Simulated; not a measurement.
A series of calculations on CH$_{6}$BClO

**1. Relaxation**

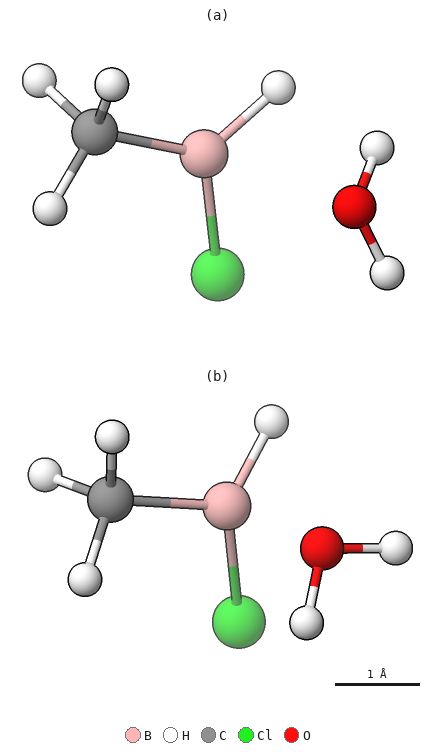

The structure of CH6BClO before (top) and after (bottom) a relaxation, at one scale.

Style: ball-and-stick. Shown from a free direction.

The run was meant to prepare an end point of a later path (reaction) calculation, from a guessed geometry; whether the relaxed structure still is that end point isn't judged here.

Theory: RHF/def2-SVP. Settings: no spin polarisation; force threshold 0.03 eV/Å; at most 50 steps.

### Describe what moved and what it gained.

After 26 accepted moves (34 points after the start) the energy has fallen by 5.11 kcal/mol. Largest force component: 1.3 eV/Å at the start, 0.028 eV/Å at the end. The line search rejected the trial steps at points 2, 7, 10, 12, 23, 26, 29, 33 of the run, counted from 0. An H atom moves most after the best rigid fit: 0.99 Å. By element the largest moves are H 0.99 Å, O 0.61 Å, B 0.33 Å, Cl 0.31 Å, C 0.23 Å. Some distances before and after: B–O 2.609 → 1.737 Å, B–Cl 1.782 → 1.868 Å, B–C 1.564 → 1.589 Å, H–O 0.969 → 0.951 Å. Among the angles between lasting bonds that change: C–B–Cl 121.0° → 115.2°, H–B–C 123.4° → 119.9°, H–B–Cl 115.2° → 112.2°.

Limits of the set-up: Hartree-Fock leaves out electron correlation.

**2. Relaxation**

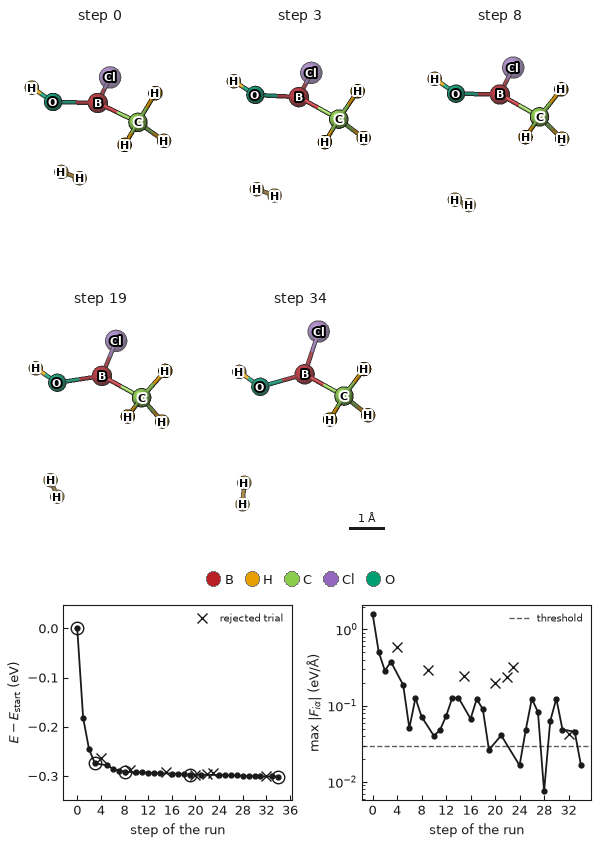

Frames of a relaxation of CH6BClO, marked on the history of the run. A ball-and-stick model, seen at a tilt.

The run was meant to prepare an end point of a later path (reaction) calculation, from a guessed geometry; whether the relaxed structure still is that end point isn't judged here.

The calculation used RHF/def2-SVP.

Input
```yaml
crystal:
  periodic: [false, false, false]
  atoms:
    - { symbol: B, position_ang: [-0.096678, 0.617343, -0.423658] }
    - { symbol: H, position_ang: [0.041668, -0.289311, 1.796948] }
    - { symbol: C, position_ang: [1.332285, 0.094963, -0.806455] }
    - { symbol: H, position_ang: [1.429581, -0.982949, -0.678169] }
    - { symbol: H, position_ang: [1.504807, 0.308671, -1.866412] }
    - { symbol: H, position_ang: [2.107781, 0.60346, -0.233058] }
    - { symbol: Cl, position_ang: [-1.563344, -0.312142, -0.882173] }
    - { symbol: O, position_ang: [-0.266335, 1.833668, 0.180654] }
    - { symbol: H, position_ang: [-1.16749, 2.086468, 0.31174] }
    - { symbol: H, position_ang: [0.092125, 0.416028, 1.856183] }
basis:
  gaussian: { orbitals: def2-SVP }
hamiltonian:
  xc: hf
relax:
  f_tol: 0.03
  max_steps: 50
output:
  orbitals: {}
```

Command:
```bash
dft run input.yaml --threads 1 --pin off --max-ram 2048MiB --backend cpu --events-out ev --progress --plain --runs-dir out
```

**Describe the path.**

H2 moves most after the best rigid fit: 1.66 Å. By element the largest moves are H 1.66 Å, Cl 0.99 Å, B 0.41 Å, C 0.34 Å, O 0.30 Å. Among the contacts that change: H2–H10 0.710 → 0.747 Å, B1–O8 1.369 → 1.337 Å, B1–Cl7 1.796 → 1.800 Å. Bond angles that change, for instance: B1–C3–H4 112.5° → 109.8°, B1–C3–H5 108.3° → 110.7°. Among other motions, groups turn about B1–C3 by about 25°. After 27 accepted moves (34 points after the start) the energy has fallen by 0.301 eV. Largest force component: 1.6 eV/Å at the start, 0.017 eV/Å at the end. The line search rejected the trial steps at points 4, 9, 15, 20, 22, 23, 32 of the run, counted from 0. The forces were under the threshold at step 19 (counted from 0), but the run went on from there. Cost: 53 s on 1 thread of Arm Neoverse V2 (shared host), peak memory 0.16 GiB. From step 0 to 3: H2 moves most (0.57 Å), energy −0.274 eV. From step 3 to 8: H2 moves most (0.38 Å), energy −0.017 eV. From step 8 to 19: H2 moves most (0.39 Å), energy −0.006 eV. From step 19 to 34: H2 moves most (0.45 Å), energy −0.004 eV.

Limits of the set-up: the start holds two separate molecules, 2.2 Å apart at their closest, whose relative position is a soft coordinate and is computed without a dispersion correction; Hartree-Fock leaves out electron correlation.

**3. Path**

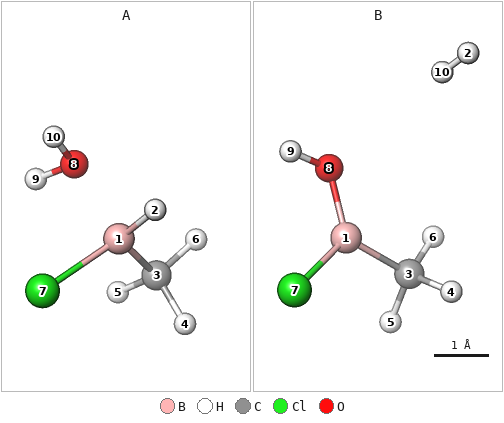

The two relaxed end points of a path for CH6BClO. Style: ball-and-stick. Shown from a free direction.

Level of theory: RHF/def2-SVP.

Settings: 7 movable images; climbing image; force threshold 0.05 eV/Å; iteration limit 60.

Start:
```xyz
10

B     0.0653   -0.0563    0.1980
H     0.1617   -0.6410    1.2429
C     1.3193    0.0400   -0.7734
H     1.5175   -0.9444   -1.2050
H     1.1580    0.7260   -1.6109
H     2.2204    0.3532   -0.2397
Cl   -1.5698   -0.3811   -0.6457
O    -0.1649    1.5639    0.7811
H    -0.4385    2.1375    0.0728
H    -0.8546    1.5785    1.4355
```

End:
```xyz
10

B    -0.0553    0.6679   -0.8454
H    -0.1163   -0.0270    3.4357
C     1.3711    0.0651   -1.1002
H     1.3608   -1.0097   -0.8997
H     1.6606    0.1853   -2.1465
H     2.1240    0.5320   -0.4652
Cl   -1.4512    0.1335   -1.8493
O    -0.2789    1.5726    0.1136
H    -1.1730    1.8690    0.1920
H    -0.0275    0.3874    2.8205
```

Question: Predict the minimum-energy path and its barrier.

Answer: The energy climbs by 156.7 kJ/mol to image 3 and then falls by 255.6 kJ/mol, so the end point sits at −98.9 kJ/mol. Breaking: B1–H2 (1.20 → 1.37 at the top → 4.34 Å), O8–H10 (0.95 → 1.23 at the top → 2.97 Å). Forming: B1–O8 (1.74 → 1.54 at the top → 1.34 Å), H2–H10 (2.45 → 1.02 at the top → 0.75 Å). The band converged in 23 iterations. The largest component of the band force went from 7.5 to 0.017 eV/Å. The climbing image converged on the top of the path. Its vibrational analysis gives one imaginary mode (1909i cm⁻¹), as a transition state must have.

Energies of the converged images:

| image | path (Å) | E (kJ/mol) |
| --- | --- | --- |
| 0 | 0.00 | 0.0 |
| 1 | 0.65 | 1.3 |
| 2 | 1.29 | 27.4 |
| 3 | 1.94 | 156.7 |
| 4 | 2.74 | -38.4 |
| 5 | 3.54 | -90.9 |
| 6 | 4.34 | -97.6 |
| 7 | 5.14 | -98.5 |
| 8 | 5.93 | -98.9 |

The geometry at the top of the path:

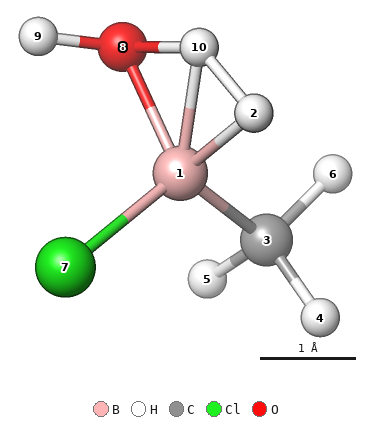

Limits of the set-up: Hartree-Fock leaves out electron correlation.

Cost: 3.3 min on 1 thread of Arm Neoverse V2, with other jobs on the host, peak memory 0.16 GiB.
